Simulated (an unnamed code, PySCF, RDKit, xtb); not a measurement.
# Which structure has the formula BePH2?, part 2 of 2

Given the formula BePH2 (odd number of electrons) and nothing else, which arrangement of the atoms is the most stable in the gas at 400 K, and what are its properties?

xtb, the unnamed code and PySCF; isolated molecules. The steps go on from the part before.

## 13. Frequencies after a tight-binding relaxation (GFN2-xTB)

start.xyz reads:

```xyz
4
c802
Be    -0.279875    -0.878708    -0.191202
P     -0.226673     0.732945     1.093233
H     -1.650133     0.647137     1.276219
H     -0.273430    -1.921294    -1.029340
```

Launch:

```
$ xtb start.xyz --gfn 2 --ohess tight --uhf 1
```

Standard output (excerpt; [...] marks lines left out):

```text
* xtb version 6.7.1
[...]
          :  # basis functions                  16          :
[...]
          :  # electrons                         9          :
[...]
          :  Hamiltonian                  GFN2-xTB          :
[...]
          :  net charge                          0          :
          :  unpaired electrons                  1          :
[...]
   *** convergence criteria satisfied after 34 iterations ***
[...]
   *** GEOMETRY OPTIMIZATION CONVERGED AFTER 11 ITERATIONS ***
[...]
   *** convergence criteria satisfied after 3 iterations ***
[...]
         ::                     SUMMARY                     ::
         :::::::::::::::::::::::::::::::::::::::::::::::::::::
         :: total energy              -4.164162661206 Eh    ::
         :: gradient norm              0.000301379654 Eh/a0 ::
         :: HOMO-LUMO gap              3.349558258340 eV    ::
         ::.................................................::
         :: SCC energy                -4.194229531098 Eh    ::
         :: -> isotropic ES           -0.034230921662 Eh    ::
         :: -> anisotropic ES          0.003156771771 Eh    ::
         :: -> anisotropic XC         -0.003929344429 Eh    ::
         :: -> dispersion             -0.001165668518 Eh    ::
         :: repulsion energy           0.030066869892 Eh    ::
         :: add. restraining           0.000000000000 Eh    ::
         :: total charge              -0.000000000000 e     ::
         :::::::::::::::::::::::::::::::::::::::::::::::::::::
[...]
         5        1.0011           -0.3516210              -9.5681 (HOMO)
         6                         -0.2285258              -6.2185 (LUMO)
[...]
     #   Z          covCN         q      C6AA      α(0)
     1   4 Be       1.776     0.517    13.752     8.606
     2  15 P        1.868    -0.408   201.363    26.807
     3   1 H        0.978     0.099     1.785     2.088
     4   1 H        0.886    -0.208    11.493     5.306
[...]
molecular dipole:
                 x           y           z       tot (Debye)
 q only:       -0.447      -0.496      -0.319
   full:       -0.764      -0.287      -0.095       2.088
molecular quadrupole (traceless):
[...]
          | TOTAL ENERGY               -4.164162661124 Eh   |
          | TOTAL ENTHALPY             -4.145160228812 Eh   |
          | TOTAL FREE ENERGY          -4.174097555423 Eh   |
          | GRADIENT NORM               0.000301345383 Eh/α |
[...]
```

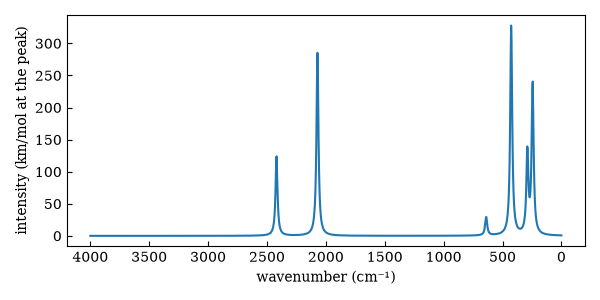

Harmonic infrared spectrum, unscaled, lines broadened by 10 cm⁻¹.

## 14. Electronic excitations (TD-B3LYP/def2-SVPD)

input.py reads:

```python
# [BeH][PH]
from pyscf import gto, dft, tdscf

mol = gto.M(
    atom=[
    ('Be', (-0.279875, -0.878708, -0.191202)),
    ('P', (-0.226673, 0.732945, 1.093233)),
    ('H', (-1.650133, 0.647137, 1.276219)),
    ('H', (-0.273430, -1.921294, -1.029340)),
],
    verbose=3,
    max_memory=1860,
    basis='def2-svpd',
    spin=1,
)

mf = dft.UKS(mol)
mf.xc = 'b3lyp'
mf = mf.density_fit(auxbasis='def2-universal-jkfit')
mf.grids.level = 2
mf.max_cycle = 100
mf.kernel()
if not mf.converged:
    mf = mf.newton().run(mf.mo_coeff, mf.mo_occ)

etot = mf.e_tot
print('E(%s) = %.9f' % ('B3LYP', etot))

td = mf.TDA()
td.nstates = 5
td.kernel()
td.analyze()
roots = td.e * 27.211386
osc = td.oscillator_strength()
print('state   eV      nm      f')
for i, (w, f) in enumerate(zip(roots, osc), 1):
    print('%3d %9.4f %8.1f %9.5f' % (i, w, 1239.842 / w, f))
```

Launch:

```
$ OMP_NUM_THREADS=1 python input.py
```

Standard output:

```text
WARN: HOMO -0.228591929521903 >= LUMO -0.228591929521902

converged SCF energy = -357.159417903292  <S^2> = 0.75348085  2S+1 = 2.0034778
E(B3LYP) = -357.159417903
Excitation energies (eV)
[1.61215696 3.69053788 4.25283018 4.61652948 4.65342971]

** Excitation energies and oscillator strengths **
state   eV      nm      f
  1    1.6122    769.1   0.00026
  2    3.6905    336.0   0.00041
  3    4.2528    291.5   0.00568
  4    4.6165    268.6   0.00023
  5    4.6534    266.4   0.00042
```

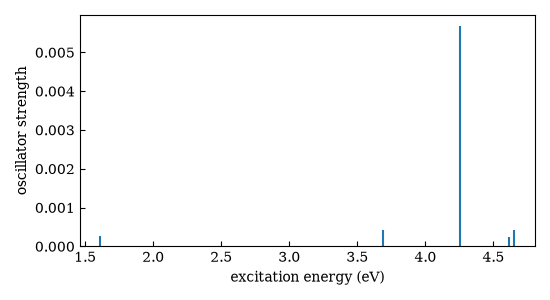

Vertical excitations as sticks.

The roots found:

| excited state | energy (eV) | strength |
| --- | --- | --- |
| 1 | 1.612 | 0.0003 |
| 2 | 3.691 | 0.0004 |
| 3 | 4.253 | 0.0057 |
| 4 | 4.617 | 0.0002 |
| 5 | 4.653 | 0.0004 |

## 15. The cation at the same geometry (PBE0/def2-TZVPD)

input.yaml reads:

```yaml
crystal:
  periodic: [false, false, false]
  atoms:
    - {symbol: Be, position_ang: [-0.279875, -0.878708, -0.191202]}
    - {symbol: P, position_ang: [-0.226673, 0.732945, 1.093233]}
    - {symbol: H, position_ang: [-1.650133, 0.647137, 1.276219]}
    - {symbol: H, position_ang: [-0.273430, -1.921294, -1.029340]}
basis:
  gaussian:
    orbitals: def2-TZVPD
total_charge: 1
hamiltonian:
  xc: {name: PBE0}
```

Launch:

```
$ dft run input.yaml --threads 1 --pin off --max-ram 2610MiB --events-out events.jsonl --progress --plain --runs-dir runs
```

Standard output:

```text
Warning: RAYON_NUM_THREADS=1 ignored (pool sized by the plan → 1); use --threads N
[... 2 set-up lines as earlier in the session ...]
  parameter a = 0.25
  parameter kappa = 0.804
  parameter beta = 0.06672455060314922
  exchange = (1 - a)*pbe_x(kappa = kappa, mu = beta*pi^2/3) + a*exact_x
  correlation = pbe_c(beta = beta)
551 factors; their error is unknown
mean field evaluation 1: about -9706.6609 eV, gradient 1.4e1 eV
mean field evaluation 2: about -9707.1546 eV, gradient 5.7e0 eV
mean field evaluation 4: about -9707.2215 eV, gradient 1.6e-1 eV
mean field evaluation 8: about -9707.2438 eV, gradient 1.4e-2 eV
mean field evaluation 16: about -9706.3067 eV, gradient 7.7e0 eV
mean field -9707.24384514 eV, -356.7346315029 hartree, gradient 2.2e-5 eV, S^2 0.000000; 1 other end points of the search recorded, 0 dependent functions left out
reference -9707.24387216 eV, -356.7346324957 hartree; 10, 10 occupied and 73, 73 virtual orbitals, 551 factors
Total energy: -9707.24387216 eV, -356.7346324957 hartree
```

Wall time 2.5 s (1 thread of Intel Xeon at 2.50GHz (Skylake/Cascade Lake), shared host).

Difference from the parent: 9.91 eV. Only this spin of the product was run; a higher spin can lie lower.

## 16. The anion at the same geometry (PBE0/def2-TZVPD)

input.yaml: that of step 15 with these lines changed.

```diff
@@ -10,4 +10,6 @@
     orbitals: def2-TZVPD
-total_charge: 1
+total_charge: -1
 hamiltonian:
   xc: {name: PBE0}
+scf:
+  lower_state_search: "off"
```

Launch:

```
$ dft run input.yaml --threads 1 --pin off --max-ram 2610MiB --events-out events.jsonl --progress --plain --runs-dir runs
```

Standard output (excerpt; [...] marks lines left out):

```text
Warning: RAYON_NUM_THREADS=1 ignored (pool sized by the plan → 1); use --threads N
[... 2 set-up lines as earlier in the session ...]
[...]
551 factors; their error is unknown
[...]
mean field -9718.92715115 eV, -357.1639850794 hartree, gradient 3.3e-6 eV, S^2 0.000000; 0 other end points of the search recorded, 0 dependent functions left out
reference -9718.92718501 eV, -357.1639863237 hartree; 11, 11 occupied and 72, 72 virtual orbitals, 551 factors
Total energy: -9718.92718501 eV, -357.1639863237 hartree
Checks for a lower state left out: stability, starts, cluster_reference, orbital_swaps, neighbouring_geometries, increment
```

It took 1.4 s on 1 thread of Intel Xeon at 2.50GHz (Skylake/Cascade Lake), shared host.

Parent less the species with the added electron: 1.77 eV.

## 17. Polarisability (PBE0/def2-SVPD)

run.py reads:

```python
import numpy
from pyscf import gto, dft
from pyscf.prop.polarizability import uks

system = gto.Mole()
system.atom = '''
Be  -0.279875  -0.878708  -0.191202
P   -0.226673   0.732945   1.093233
H   -1.650133   0.647137   1.276219
H   -0.273430  -1.921294  -1.029340
'''
system.verbose = 3
system.basis = 'def2-svpd'
system.max_memory = 1860
system.spin = 1
system.build()

myscf = dft.UKS(system)
myscf.xc = 'pbe0'
myscf = myscf.density_fit(auxbasis='def2-universal-jkfit')
myscf.max_cycle = 100
myscf.grids.level = 3
myscf.kernel()
if not myscf.converged:
    myscf = myscf.newton().run(myscf.mo_coeff, myscf.mo_occ)

etot = myscf.e_tot
print('Final energy', etot)
pol = uks.Polarizability(myscf)
alpha = pol.polarizability()
print('isotropic polarizability %.4f bohr^3' % (numpy.trace(alpha) / 3))
alpha_w = pol.polarizability_with_freq(freq=0.0773)
```

Launch:

```
$ OMP_NUM_THREADS=1 python run.py
```

Standard output:

```text
WARN: HOMO -0.231538984269405 >= LUMO -0.231538984269405

converged SCF energy = -356.969244402172  <S^2> = 0.75486785  2S+1 = 2.0048619
Final energy -356.9692444021717
isotropic polarizability 45.4265 bohr^3
```

## 18. The quartet at the same geometry (PBE0/def2-TZVPD)

input.yaml reads:

```yaml
basis:
  gaussian:
    orbitals: def2-TZVPD
crystal:
  periodic: [false, false, false]
  atoms:
    - {symbol: Be, position_ang: [-0.279875, -0.878708, -0.191202]}
    - {symbol: P, position_ang: [-0.226673, 0.732945, 1.093233]}
    - {symbol: H, position_ang: [-1.650133, 0.647137, 1.276219]}
    - {symbol: H, position_ang: [-0.273430, -1.921294, -1.029340]}
magnetization:
  spin_polarized: true
  initial_magnetization: 3
hamiltonian:
  xc: pbe0
```

Launch:

```
$ dft run input.yaml --threads 1 --pin off --max-ram 2610MiB --events-out events.jsonl --progress --plain --runs-dir runs
```

Standard output (excerpt; [...] marks lines left out):

```text
Warning: RAYON_NUM_THREADS=1 ignored (pool sized by the plan → 1); use --threads N
[... 7 set-up lines as earlier in the session ...]
551 factors; their error is unknown
mean field evaluation 1: about -9711.7811 eV, gradient 9.3e0 eV
mean field evaluation 2: about -9710.9731 eV, gradient 1.2e1 eV
mean field evaluation 4: about -9712.5683 eV, gradient 7.8e-1 eV
mean field evaluation 8: about -9712.5810 eV, gradient 6.9e-2 eV
mean field evaluation 16: about -9712.6060 eV, gradient 1.9e-4 eV
mean field evaluation 32: about -9712.6060 eV, gradient 2.0e-5 eV
mean field -9712.60601158 eV, -356.9316874847 hartree, gradient 2.0e-5 eV, S^2 3.756429; 3 other end points of the search recorded, 0 dependent functions left out
reference -9712.60605385 eV, -356.9316890382 hartree; 12, 9 occupied and 71, 74 virtual orbitals, 551 factors
Total energy: -9712.60605385 eV, -356.9316890382 hartree
```

It took 6.9 s on 1 thread of Intel Xeon at 2.50GHz (Skylake/Cascade Lake), shared host.

It lies 4.55 eV above the doublet.

## 19. Stability of the SCF solution (PBE0/def2-SVP)

job.py reads:

```python
from pyscf import gto, dft

mol = gto.M(
    atom='''
Be  -0.279875  -0.878708  -0.191202
P   -0.226673   0.732945   1.093233
H   -1.650133   0.647137   1.276219
H   -0.273430  -1.921294  -1.029340
''',
    verbose=3,
    basis='def2-svp',
    spin=1,
    max_memory=1860,
    charge=0,
)

myscf = dft.UKS(mol)
myscf.xc = 'pbe0'
myscf = myscf.density_fit(auxbasis='def2-universal-jkfit')
myscf.grids.level = 3
myscf.max_cycle = 100
myscf.kernel()
if not myscf.converged:
    myscf = myscf.newton().run(myscf.mo_coeff, myscf.mo_occ)

etot = myscf.e_tot
print('Final energy', etot)
mo_i, mo_e, stable_i, stable_e = myscf.stability(internal=True, external=True, return_status=True)
print('stable: internal', stable_i, 'external', stable_e)
```

Launch:

```
$ OMP_NUM_THREADS=1 python job.py
```

Standard output:

```text
WARN: HOMO -0.230711084504146 >= LUMO -0.230711084504146

converged SCF energy = -356.964130462721  <S^2> = 0.75397606  2S+1 = 2.0039721
Final energy -356.9641304627212
<class 'pyscf.df.df_jk.DFUKS'> wavefunction is stable in the internal stability analysis
<class 'pyscf.df.df_jk.DFUKS'> wavefunction is stable in the real -> complex stability analysis
<class 'pyscf.df.df_jk.DFUKS'> wavefunction has an UHF/UKS -> GHF/GKS instability
stable: internal True external False
```

The stability test raises a flag; for an open shell a flag towards a general spinor solution can be the free rotation of the spin.

## 20. Results

The summary covers parts 1 to 2.

| quantity | value |
| --- | --- |
| lowest structure found | [BeH][PH], doublet, Cs |
| next finalist | [Be][PH2], doublet, 9.8 kcal/mol higher in G |
| share at equilibrium, among the finalists | 100.0 % |
| funnel | 12 starts, 2 minima at GFN2-xTB, 2 screening runs, 2 relaxed, 2 ranked |
| harmonic wavenumbers, lowest and highest (r2SCAN-D4/def2-SVP) | 395 and 2350 cm⁻¹ |
| rotational constants, same geometry | 8.361, 0.4384, 0.4166 cm⁻¹ |
| dipole moment (PBE0/def2-TZVPD) | 0.43 D |
| HOMO energy (highest over α and β) (PBE0/def2-TZVPD) | -7.39 eV |
| LUMO energy (lowest over α and β) (PBE0/def2-TZVPD) | -3.63 eV |
| lowest excitation (TD-B3LYP/def2-SVPD) | 1.61 eV (f = 0.000) |
| vertical ionisation energy (to the singlet cation) | 9.91 eV |
| vertical electron affinity | 1.77 eV |
| vertical quartet less doublet | +4.55 eV |

What this shows: The search ends on `[BeH][PH]`. Among the finalists first place is clear (9.8 kcal/mol); structures outside the list aren't covered. GFN2-xTB, HF/STO-3G, r2SCAN-D4/def2-SVP, r2SCAN-D4/def2-SVP, relaxed, HF/def2-TZVPP and MP2/def2-TZVPP already put its bonding pattern lowest among the structures in one piece. The stability test raises a flag; for an open shell a flag towards a general spinor solution can be the free rotation of the spin. Lowest found is not proven lowest: the search is finite, and each finalist counts with one conformer.
